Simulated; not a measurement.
**RuPb2: a trial structure relaxed**

Aim: relax RuPb2 from this start, rutile type (P4_2/mnm, No. 136), and see where it ends.

Computed with an electronic-structure code (DFT PBE, scalar-relativistic, plane waves, PAW, unless a step's input says otherwise).

## (1) Starting point

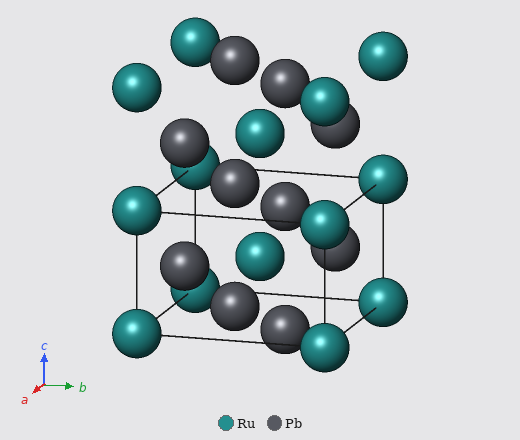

The starting structure, seen slightly off an axis (ruthenium teal, lead dark grey). 1×1×2 cells are drawn. Atoms on the faces are drawn again on the opposite ones.

As a file:

```cif
data_structure
_symmetry_space_group_name_H-M 'P4_2/mnm'
_symmetry_Int_Tables_number 136
_cell_length_a 6.2697
_cell_length_b 6.2697
_cell_length_c 4.0383
_cell_angle_alpha 90.000
_cell_angle_beta 90.000
_cell_angle_gamma 90.000
_cell_volume 158.74
loop_
_atom_site_label
_atom_site_type_symbol
_atom_site_symmetry_multiplicity
_atom_site_Wyckoff_symbol
_atom_site_fract_x
_atom_site_fract_y
_atom_site_fract_z
_atom_site_occupancy
Ru1 Ru 2 a 0.00000 0.00000 0.00000 1
Pb1 Pb 4 f 0.30600 0.30600 0.00000 1
```

## (2) Probe: one point at the start

File input.yaml:

```yaml
crystal:
  lattice:
    - [6.2696601195, 0.0, 0.0]
    - [0.0, 6.2696601195, 0.0]
    - [0.0, 0.0, 4.0382943608]
  atoms:
    - { symbol: Ru, position: [0.0, 0.0, 0.0] }
    - { symbol: Ru, position: [0.5, 0.5, 0.5] }
    - { symbol: Pb, position: [0.306, 0.306, 0.0] }
    - { symbol: Pb, position: [0.194, 0.806, 0.5] }
    - { symbol: Pb, position: [0.694, 0.694, 0.0] }
    - { symbol: Pb, position: [0.806, 0.194, 0.5] }
basis:
  ecutwfc: 420
kpoints:
  mp_grid: { grid: [4, 4, 4] }
hamiltonian:
  xc: pbe
scf:
  occupations: { method: gaussian, width: 0.1 }
  lower_state_search: "off"
output:
  forces: true
  stress: true
  eigenvalues: true
```

Command:

```
$ dft run input.yaml --threads 1 --pin off --max-ram 2560MiB --backend cpu --events-out ev --progress --plain --runs-dir out
```

What it wrote (excerpt; [...] marks lines left out):

```text
[...]
SCF converged after 7 iterations
Free energy (F): -59380.471818 eV
[...]
E sigma→0 (E₀):  -59380.456446 eV
Entropy (-TS):   -0.030742 eV (-5.124 meV/atom)
Fermi energy:    11.514210 eV
[...]
--- Forces (eV/Å), atoms counted from 1 ---
  atom   1  Ru     0.00000000    -0.00000000     0.00000000
  atom   2  Ru     0.00000000     0.00000000     0.00000000
  atom   3  Pb    -0.67803148    -0.67803148     0.00000000
  atom   4  Pb     0.67803148    -0.67803148     0.00000000
  atom   5  Pb     0.67803148     0.67803148     0.00000000
  atom   6  Pb    -0.67803148     0.67803148     0.00000000
[...]
--- Stress (GPa, compression-positive) ---
        4.543356       0.000000       0.000000
        0.000000       4.543356       0.000000
        0.000000       0.000000       2.708615
  P = ⅓ Tr σ = 3.9318 GPa (39.318 kbar)
--- Band table (eV; the first three rows and the last of 18) ---
[...]
```

Run time: 7.3 s. Hardware: 1 thread of Intel Xeon Platinum 8488C (Sapphire Rapids), shared host; peak memory 0.49 GiB.

Read-out: pressure 3.9 GPa, largest force 0.96 eV/Å, gap on this mesh none (metal). With stress or forces this large, a rough relaxation on a coarse mesh goes ahead of the careful one.

## (3) Coarse relaxation

input.yaml: that of step 2 with these lines changed.

```diff
@@ -25 +25,6 @@
   eigenvalues: true
+relax:
+  adjacent_minimum: "off"
+  f_tol: 0.04
+  max_steps: 70
+  cell: { stress_tol: 0.4 }
```

Command:

```
$ dft run input.yaml --threads 1 --pin off --max-ram 2560MiB --backend cpu --events-out ev --progress --plain --runs-dir out
```

What it wrote:

```text
Warning: RAYON_NUM_THREADS=1 ignored (pool sized by the plan → 1); use --threads N
Engine: dft, x86_64-unknown-linux-gnu
Pseudopotentials: kind: paw
Pseudopotential: Ru, paw, valence charge 16, recommended cutoff 420 eV (normal), Ru.paw
Pseudopotential: Pb, paw, valence charge 14, recommended cutoff 420 eV (normal), Pb.paw
Functional definition: PBE
  parameter kappa = 0.804
  parameter beta = 0.06672455060314922
  exchange = pbe_x(kappa = kappa, mu = beta*pi^2/3)
  correlation = pbe_c(beta = beta)
Crystal: 6 atoms, lattice volume = 158.740 Å³
Basis set: ecut = 420 eV, 3097 PW (Γ), exchange–correlation on 90×90×54 points (8 copies of the dense FFT grid, shifted against one another)
Bands: 53, of which v1, the nominal top of the filled ones, is band 44 counted from 1 (43 counted from 0)
Symmetry: 16 space group operations
Space group: P42/mnm (ITA 136), of the structure as read, at distance tolerance 5.4e-5 Å
k-points: 18 of 64
Non-local potential: Ru, projectors of the file, l = 0: 3, l = 1: 2, l = 2: 2, l = 3: 1
Non-local potential: Pb, projectors of the file, l = 0: 2, l = 1: 2, l = 2: 2, l = 3: 2
PAW form: soft (Blöchl's): semilocal exchange-correlation on the pseudo side does not see the compensation charge
PAW one-centre angular grid: Ru, 590 points (default); XC on 64 Gauss nodes
PAW one-centre angular grid: Pb, 590 points (default); XC on 64 Gauss nodes
Initial density: superposition of atomic densities (neutral atoms: chi_scale 0, normalization atom), corrected by the library's trained network
Initial wavefunctions: pseudopotential atomic-orbital guess
Functional: x = pbe(κ = 0.804, μ = 0.2195149727645171), c = pbe(β = 0.06672455060314922)
SCF iter   1: F=—  HF=-59380.478602 eV  |F-HF|=—  |Δ(HF+E_count)|=         —  Δρ=6.56e-3  dr2=6.49e-2  ethr=1.77e-3  ⟨swp⟩=8.8  Hψ=4066  notcnv=0  defer=2
preconditioner: auto → LDOS  [metal: Δε(μ)=0.057 eV  Ē_g=13.498 eV  σ=0.100 eV  W_gap=0.31  n_scr=38 (ndim 8)  ℏωp=25.0 eV  f_vac=0.016  D(μ)=5.28/eV (n_scr^D=38)  β→1.0]
SCF iter   2: F=—  HF=-59380.473049 eV  |F-HF|=—  |Δ(HF+E_count)|=   5.55e-3  Δρ=2.54e-3  dr2=6.21e-3  ethr=7.38e-5  ⟨swp⟩=2.6  Hψ=1726  notcnv=0  defer=2
SCF iter   3: F=—  HF=-59380.471932 eV  |F-HF|=—  |Δ(HF+E_count)|=   1.12e-3  Δρ=7.32e-4  dr2=8.95e-4  ethr=7.06e-6  ⟨swp⟩=2.0  Hψ=1707  notcnv=0  defer=2
SCF iter   4: F=—  HF=-59380.471820 eV  |F-HF|=—  |Δ(HF+E_count)|=   1.13e-4  Δρ=1.59e-4  dr2=2.73e-5  ethr=1.02e-6  ⟨swp⟩=2.0  Hψ=1069  notcnv=0  defer=2
SCF iter   5: F=—  HF=-59380.471817 eV  |F-HF|=—  |Δ(HF+E_count)|=   2.40e-6  Δρ=3.07e-5  dr2=2.32e-6  ethr=3.11e-8  ⟨swp⟩=2.0  Hψ=1681  notcnv=0  defer=2
SCF iter   6: F=—  HF=-59380.471818 eV  |F-HF|=—  |Δ(HF+E_count)|=   3.67e-7  Δρ=7.05e-6  dr2=1.07e-7  ethr=2.64e-9  ⟨swp⟩=2.2  Hψ=1334  notcnv=0  defer=2
SCF iter   7: F=-59380.471818 eV  HF=-59380.471818 eV  |F-HF|=5.54e-9  |Δ(HF+E_count)|=   2.59e-8  Δρ=2.88e-6  dr2=1.30e-8  ethr=1.14e-10  ⟨swp⟩=10.7  Hψ=4103  notcnv=0
SCF 1 converged in 7 iterations: F = -59380.471818 eV  dr2 = 1.30e-8
relax step   1: F+E_penalty+E_count = -59380.47181756 eV  Δ(F+E_penalty+E_count) = +0.000e0 eV  max|allowed force component| = 6.780e-1 eV/Å  Δτ_max = 0.0000 Å  P = +3.932 GPa  Ω = 158.740 Å³  (7 SCF iters, dr2 threshold 1.00e-7 eV, accepted)
Crystal: 6 atoms, lattice volume = 170.505 Å³
Basis set: ecut = 420 eV, 3345 PW (Γ), exchange–correlation on 90×90×54 points (8 copies of the dense FFT grid, shifted against one another)
Initial density: handed on by an earlier stage of this run
Initial wavefunctions: those handed on with the density
iter 1 solved again at ethr=6.10e-4 eV; its pass at ethr=3.10e-3 eV (dr2=5.37e-1 eV) is discarded
SCF iter   1: F=—  HF=-59380.746427 eV  |F-HF|=—  |Δ(HF+E_count)|=         —  Δρ=1.61e-2  dr2=5.42e-1  ethr=6.10e-4  ⟨swp⟩=1.2  Hψ=5800  notcnv=0
preconditioner: auto → LDOS  [metal: Δε(μ)=0.047 eV  Ē_g=13.201 eV  σ=0.100 eV  W_gap=0.26  n_scr=38 (ndim 8)  ℏωp=24.1 eV  f_vac=0.034  D(μ)=8.11/eV (n_scr^D=70)  β→1.0]
SCF iter   2: F=—  HF=-59380.696764 eV  |F-HF|=—  |Δ(HF+E_count)|=   4.97e-2  Δρ=3.99e-3  dr2=1.50e-2  ethr=6.10e-4  ⟨swp⟩=2.0  Hψ=1226  notcnv=0
SCF iter   3: F=—  HF=-59380.706309 eV  |F-HF|=—  |Δ(HF+E_count)|=   9.55e-3  Δρ=3.54e-3  dr2=3.37e-2  ethr=1.71e-5  ⟨swp⟩=2.0  Hψ=1799  notcnv=0
SCF iter   4: F=—  HF=-59380.701643 eV  |F-HF|=—  |Δ(HF+E_count)|=   4.67e-3  Δρ=6.95e-4  dr2=3.54e-4  ethr=1.71e-5  ⟨swp⟩=3.0  Hψ=1787  notcnv=0
SCF iter   5: F=—  HF=-59380.701613 eV  |F-HF|=—  |Δ(HF+E_count)|=   2.92e-5  Δρ=2.21e-4  dr2=7.18e-5  ethr=4.02e-7  ⟨swp⟩=2.0  Hψ=1779  notcnv=0
SCF iter   6: F=—  HF=-59380.701601 eV  |F-HF|=—  |Δ(HF+E_count)|=   1.18e-5  Δρ=4.39e-5  dr2=2.20e-6  ethr=8.16e-8  ⟨swp⟩=2.9  Hψ=1765  notcnv=0
SCF iter   7: F=-59380.701601 eV  HF=-59380.701601 eV  |F-HF|=2.39e-7  |Δ(HF+E_count)|=   3.23e-8  Δρ=1.42e-5  dr2=3.91e-7  ethr=6.82e-10  ⟨swp⟩=8.2  Hψ=4410  notcnv=0
the search or the solves at the SCF's close seem to have found levels that the self-consistency loop had missed (the run counts 2). By its estimate they hold under 1e-12 electrons; where the run keeps them, the occupations were computed again with them
SCF 2 converged in 7 iterations: F = -59380.701601 eV  dr2 = 3.91e-7
relax step   2: F+E_penalty+E_count = -59380.70160122 eV  Δ(F+E_penalty+E_count) = -2.298e-1 eV  max|allowed force component| = 5.320e-1 eV/Å  Δτ_max = 0.1909 Å  P = -2.477 GPa  Ω = 170.505 Å³  energy of the carried Pulay correction = -2.142e-3 eV  (7 SCF iters, dr2 threshold 6.00e-7 eV, accepted)
Crystal: 6 atoms, lattice volume = 164.507 Å³
Basis set: ecut = 420 eV, 3197 PW (Γ), exchange–correlation on 90×90×54 points (8 copies of the dense FFT grid, shifted against one another)
iter 1 solved again at ethr=5.24e-5 eV; its pass at ethr=3.10e-3 eV (dr2=4.61e-2 eV) is discarded
SCF iter   1: F=—  HF=-59381.034229 eV  |F-HF|=—  |Δ(HF+E_count)|=         —  Δρ=6.72e-3  dr2=4.50e-2  ethr=5.24e-5  ⟨swp⟩=2.0  Hψ=5710  notcnv=0
preconditioner: auto → LDOS  [metal: Δε(μ)=0.089 eV  Ē_g=13.309 eV  σ=0.100 eV  W_gap=0.41  n_scr=38 (ndim 8)  ℏωp=24.6 eV  f_vac=0.030  D(μ)=5.23/eV (n_scr^D=38)  β→1.0]
SCF iter   2: F=—  HF=-59381.029124 eV  |F-HF|=—  |Δ(HF+E_count)|=   5.11e-3  Δρ=1.30e-3  dr2=2.10e-3  ethr=5.12e-5  ⟨swp⟩=2.1  Hψ=1151  notcnv=0
SCF iter   3: F=—  HF=-59381.029804 eV  |F-HF|=—  |Δ(HF+E_count)|=   6.80e-4  Δρ=9.75e-4  dr2=1.58e-3  ethr=2.38e-6  ⟨swp⟩=2.0  Hψ=1752  notcnv=0
SCF iter   4: F=—  HF=-59381.029391 eV  |F-HF|=—  |Δ(HF+E_count)|=   4.13e-4  Δρ=2.23e-4  dr2=9.13e-5  ethr=1.79e-6  ⟨swp⟩=2.1  Hψ=1572  notcnv=0
SCF iter   5: F=—  HF=-59381.029393 eV  |F-HF|=—  |Δ(HF+E_count)|=   2.01e-6  Δρ=7.37e-5  dr2=1.19e-5  ethr=1.04e-7  ⟨swp⟩=2.0  Hψ=1140  notcnv=0
SCF iter   6: F=-59381.029395 eV  HF=-59381.029395 eV  |F-HF|=2.01e-7  |Δ(HF+E_count)|=   1.42e-6  Δρ=1.74e-5  dr2=3.12e-7  ethr=6.82e-10  ⟨swp⟩=5.7  Hψ=4588  notcnv=0
SCF 3 converged in 6 iterations: F = -59381.029395 eV  dr2 = 3.12e-7
relax step   3: F+E_penalty+E_count = -59381.02939482 eV  Δ(F+E_penalty+E_count) = -3.278e-1 eV  max|allowed force component| = 1.033e-1 eV/Å  Δτ_max = 0.0103 Å  P = -0.554 GPa  Ω = 164.507 Å³  energy of the carried Pulay correction = -1.069e-3 eV  (6 SCF iters, dr2 threshold 6.00e-7 eV, accepted)
[... 12 lines left out ...]
relax step   4: F+E_penalty+E_count = -59381.19202299 eV  Δ(F+E_penalty+E_count) = -1.626e-1 eV  max|allowed force component| = 4.577e-2 eV/Å  Δτ_max = 0.0271 Å  P = +0.576 GPa  Ω = 160.856 Å³  energy of the carried Pulay correction = -3.968e-4 eV  (7 SCF iters, dr2 threshold 6.00e-7 eV, accepted)
[... 11 lines left out ...]
relax step   5: F+E_penalty+E_count = -59381.22849637 eV  Δ(F+E_penalty+E_count) = -3.647e-2 eV  max|allowed force component| = 3.826e-2 eV/Å  Δτ_max = 0.0305 Å  P = +0.147 GPa  Ω = 160.320 Å³  energy of the carried Pulay correction = -2.968e-4 eV  (6 SCF iters, dr2 threshold 6.00e-7 eV, accepted)
[... 9 lines left out ...]
relax step   6: F+E_penalty+E_count = -59381.22936302 eV  Δ(F+E_penalty+E_count) = -8.667e-4 eV  max|allowed force component| = 1.168e-2 eV/Å  Δτ_max = 0.0002 Å  P = +0.001 GPa  Ω = 160.712 Å³  energy of the carried Pulay correction = -3.700e-4 eV  (5 SCF iters, dr2 threshold 4.84e-7 eV, accepted)
Basis set: ecut = 420 eV, 3143 PW (Γ), exchange–correlation on 96×96×48 points (8 copies of the dense FFT grid, shifted against one another)
Initial wavefunctions: pseudopotential atomic-orbital guess (no wavefunctions were taken with the density)
iter 1 solved again at ethr=4.73e-8 eV; its pass at ethr=3.10e-3 eV (dr2=4.17e-5 eV) is discarded
SCF iter   1: F=—  HF=-59381.231098 eV  |F-HF|=—  |Δ(HF+E_count)|=         —  Δρ=4.48e-4  dr2=2.18e-5  ethr=4.73e-8  ⟨swp⟩=3.8  Hψ=6777  notcnv=0
preconditioner: auto → LDOS  [metal: Δε(μ)=0.055 eV  Ē_g=13.389 eV  σ=0.100 eV  W_gap=0.28  n_scr=38 (ndim 8)  ℏωp=24.9 eV  f_vac=0.047  D(μ)=2.68/eV (n_scr^D=8)  β→1.0]
SCF iter   2: F=—  HF=-59381.233178 eV  |F-HF|=—  |Δ(HF+E_count)|=   2.08e-3  Δρ=8.81e-5  dr2=1.68e-5  ethr=2.48e-8  ⟨swp⟩=2.0  Hψ=1758  notcnv=0
SCF iter   3: F=—  HF=-59381.233177 eV  |F-HF|=—  |Δ(HF+E_count)|=   7.19e-7  Δρ=4.31e-5  dr2=4.13e-6  ethr=1.90e-8  ⟨swp⟩=2.1  Hψ=1695  notcnv=0
SCF iter   4: F=—  HF=-59381.233179 eV  |F-HF|=—  |Δ(HF+E_count)|=   1.68e-6  Δρ=1.17e-5  dr2=2.80e-7  ethr=4.69e-9  ⟨swp⟩=2.0  Hψ=1024  notcnv=0
SCF iter   5: F=—  HF=-59381.233179 eV  |F-HF|=—  |Δ(HF+E_count)|=   3.36e-8  Δρ=2.51e-6  dr2=1.03e-8  ethr=3.18e-10  ⟨swp⟩=2.0  Hψ=1111  notcnv=0
SCF iter   6: F=-59381.233179 eV  HF=-59381.233179 eV  |F-HF|=1.16e-10  |Δ(HF+E_count)|=   2.71e-9  Δρ=4.46e-7  dr2=5.74e-10  ethr=4.36e-12  ⟨swp⟩=7.1  Hψ=4207  notcnv=0
SCF 7 converged in 6 iterations: F = -59381.233179 eV  dr2 = 5.74e-10
relax step   7: F+E_penalty+E_count = -59381.23317885 eV  Δ(F+E_penalty+E_count) = -3.816e-3 eV  max|allowed force component| = 1.142e-2 eV/Å  Δτ_max = 0.0000 Å  P = +0.059 GPa  Ω = 160.712 Å³  stress off target by 1.17e-1 GPa  SCF on the basis re-selected at this cell (its energy is not comparable with the rows above)  (6 SCF iters)
basis re-selected at this cell: Δ(F+E_penalty+E_count) = -3.816e-3 eV, ΔP = +0.058 GPa vs the last step (what re-selecting the basis moved, of the pressure what is left beyond the Pulay correction that the steps carried, after the strain that the cell walked since its last selection, with what the two solves' SCF thresholds leave and, on support functions, any second-order correction that the steps lacked; it is no measure of the basis error at this ecutwfc). The dense FFT grid was sized anew with the basis: this SCF ran on 48×48×24 points, the steps before it on 45×45×27, so part of this shift can come from that change (see relax.cell in the input reference). This SCF's stress stands 1.17e-1 GPa from its target on what of the cell is left free (relax.cell.stress_tol is 4.00e-1 GPa) and its largest allowed force component is 1.14e-2 eV/Å (relax.f_tol is 4.00e-2 eV/Å): within both
SCF converged after 6 iterations
Free energy (F): -59381.233179 eV
Harris-Foulkes:  -59381.233179 eV  (|F-HF|=1.16e-10)
Internal energy: -59381.219778 eV  (E = F + TS)
E sigma→0 (E₀):  -59381.226478 eV
Entropy (-TS):   -0.013401 eV (-2.234 meV/atom)
Fermi energy:    11.846950 eV
--- Per-component energies (eV) ---
  E_band       = -553.755378
  E_kinetic    = 2193.360516
  E_local      = -8958.653949  (includes V_loc(G=0)·N_el)
  E_nonlocal   = 2093.461117
  E_hartree    = 3463.974874
  E_xc         = -1258.806428
  E_vxc        = -1002.190329  (∫ρ·V_xc dr)
  E_paw        = -48559.701365  (= ΣΔE_a)
  E_vpaw       = -1807.683410  (= ΣTr[D̂ρ^β])
  E_aug_tail   = -0.000147  (compensation charges beyond the density's cutoff)
  E_ewald      = -8354.854396
  E_smearing   = -0.013401  (= −TS)
  E_closure    = 0.000000  (closes the sum)
  Σ components = -59381.233179   (vs F -59381.233179, Δ=0.00e0)
--- Forces (eV/Å), atoms counted from 1 ---
  atom   1  Ru    -0.00000000    -0.00000000     0.00000000
  atom   2  Ru     0.00000000     0.00000000     0.00000000
  atom   3  Pb    -0.01142049    -0.01142049     0.00000000
  atom   4  Pb     0.01142049    -0.01142049     0.00000000
  atom   5  Pb     0.01142049     0.01142049     0.00000000
  atom   6  Pb    -0.01142049     0.01142049     0.00000000
  max |Σ_I F_I| component: 6.94e-18 eV/Å
--- Stress (GPa, compression-positive) ---
        0.117221       0.000000       0.000000
        0.000000       0.117221       0.000000
        0.000000       0.000000      -0.056782
  P = ⅓ Tr σ = 0.0592 GPa (0.592 kbar)
--- Band table (eV; the first three rows and the last of 18) ---
  k-point 0: bands = ["-60.4022", "-60.4020", "-30.4674", "-30.4674", "-30.4566", "-30.4566", "-30.4116", "-30.4109", "-5.2984", "-5.2768", "-5.2612", "-5.2612", "-5.1737", "-5.1534", "-5.1225", "-5.1165", "-5.0989", "-5.0989", "-5.0772", "-5.0772", "-5.0635", "-5.0635", "-5.0344", "-5.0100", "-4.9915", "-4.9915", "-4.9664", "-4.9250", "0.8563", "2.8603", "2.8603", "3.4564", "6.9174", "7.4857", "8.6065", "9.7664", "9.7664", "9.9072", "9.9522", "10.2049", "10.2049", "10.2919", "10.9563", "10.9563", "11.8465", "12.2852", "14.7163", "15.1237", "15.2246", "15.2246", "16.7489", "18.6051", "18.6336"]
  k-point 1: bands = ["-60.4012", "-60.4010", "-30.4653", "-30.4653", "-30.4550", "-30.4550", "-30.4324", "-30.4319", "-5.2106", "-5.1828", "-5.1737", "-5.1720", "-5.1720", "-5.1403", "-5.1403", "-5.1273", "-5.1078", "-5.0767", "-5.0767", "-5.0687", "-5.0643", "-5.0477", "-5.0334", "-5.0334", "-5.0154", "-4.9975", "-4.9975", "-4.9876", "1.6796", "3.3465", "3.3465", "4.0003", "7.8602", "8.2687", "8.9642", "8.9642", "9.0300", "9.4542", "10.0527", "10.3447", "10.4939", "10.4939", "11.3363", "11.3363", "11.6265", "11.9312", "13.1233", "14.1784", "14.1784", "14.3270", "15.1841", "15.2611", "16.3240"]
  k-point 2: bands = ["-60.4001", "-60.4001", "-30.4632", "-30.4632", "-30.4534", "-30.4534", "-30.4531", "-30.4531", "-5.1955", "-5.1955", "-5.1894", "-5.1894", "-5.1621", "-5.1621", "-5.1356", "-5.1356", "-5.1110", "-5.1110", "-5.0900", "-5.0900", "-5.0513", "-5.0513", "-5.0443", "-5.0443", "-4.9242", "-4.9242", "-4.8872", "-4.8872", "3.7499", "3.7499", "4.0511", "4.0511", "8.4004", "8.4004", "8.7064", "8.7064", "9.5542", "9.5542", "9.8151", "9.8151", "9.8833", "9.8833", "10.8336", "10.8336", "12.2689", "12.2689", "12.6258", "12.6258", "13.4168", "13.4168", "14.2480", "14.2480", "15.4634"]
  k-point 17: bands = ["-60.4001", "-60.4001", "-30.4632", "-30.4632", "-30.4534", "-30.4534", "-30.4531", "-30.4531", "-5.2325", "-5.2325", "-5.2109", "-5.2109", "-5.1537", "-5.1537", "-5.1488", "-5.1488", "-5.1324", "-5.1324", "-5.1289", "-5.1289", "-5.0102", "-5.0102", "-4.9747", "-4.9747", "-4.9111", "-4.9111", "-4.8833", "-4.8833", "3.9308", "3.9308", "4.0569", "4.0569", "7.7585", "7.7585", "8.0726", "8.0726", "9.6935", "9.6935", "9.7767", "9.7767", "10.1140", "10.1140", "10.9393", "10.9393", "11.9903", "11.9903", "14.2331", "14.2331", "14.2811", "14.2811", "15.5017", "15.5017", "15.9726"]
--- Relaxed structure (6 steps of the walk, 6 accepted, 1 SCFs on fresh bases) ---
  F+E_penalty+E_count = -59381.23317885 eV   max|allowed force component| = 1.142e-2 eV/Å   (the final SCF, on the basis selected at the relaxed cell)
  cell:  # Å, volume = 160.7119 Å³
    - [6.837524520325312, 1.784072426927516e-33, 0.0]
    - [1.784072426927516e-33, 6.837524520325312, 0.0]
    - [0.0, 0.0, 3.437560296885003]
  atoms:
    - { symbol: Ru, position: [1.1996906416384884e-18, -6.470403580728919e-19, 0.0] }
    - { symbol: Ru, position: [0.5, 0.5, 0.5] }
    - { symbol: Pb, position: [0.27914812258925126, 0.27914812258925126, 0.0] }
    - { symbol: Pb, position: [0.22085187741074874, 0.7791481225892514, 0.5] }
    - { symbol: Pb, position: [0.7208518774107485, 0.7208518774107485, 0.0] }
    - { symbol: Pb, position: [0.7791481225892514, 0.22085187741074877, 0.5] }
```

Wall time 68 s (1 thread of Intel Xeon Platinum 8488C (Sapphire Rapids), shared host); peak memory 0.5 GiB.

The steps of the relaxation:

```
step  E - E(step 1) (eV/cell)  largest force component (eV/Å)  pressure (GPa)  volume (Å³)
   1                   0.0000                          0.6780            3.93       158.74
   2                  -0.2298                          0.5320           -2.48       170.50
   3                  -0.5576                          0.1033           -0.55       164.51
   4                  -0.7202                          0.0458            0.58       160.86
   5                  -0.7567                          0.0383            0.15       160.32
   6                  -0.7575                          0.0117            0.00       160.71
   7                  -0.7614                          0.0114            0.06       160.71
```

Step 1 is the start. Step 7 repeats the geometry before it on a plane-wave basis chosen anew for that cell, so its energy need not be comparable with the rows above.

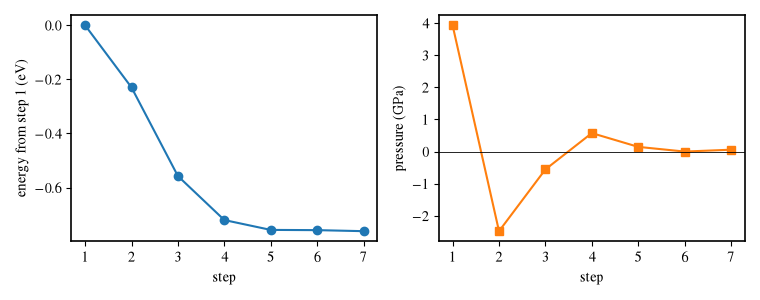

Energy and pressure along the relaxation.

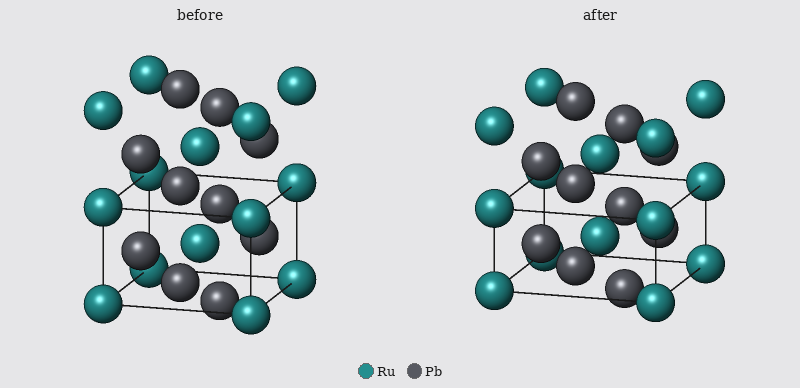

The structure before (left) and after (right) the relaxation, drawn at the same scale.

|  | before | after | change |
| --- | --- | --- | --- |
| a (Å) | 6.270 | 6.838 | +9.1 % |
| b (Å) | 6.270 | 6.838 | +9.1 % |
| c (Å) | 4.038 | 3.438 | -14.9 % |
| volume (Å³/atom) | 26.46 | 26.79 | +1.2 % |
| shortest distance (Å) | 2.653 | 2.699 | +1.8 % |
| space group (0.01 Å) | P4_2/mnm | P4_2/mnm | same |

The run keeps the 16 symmetry operations of the start, so it could not have lowered the symmetry.

(Continued in part 2 of 2.)
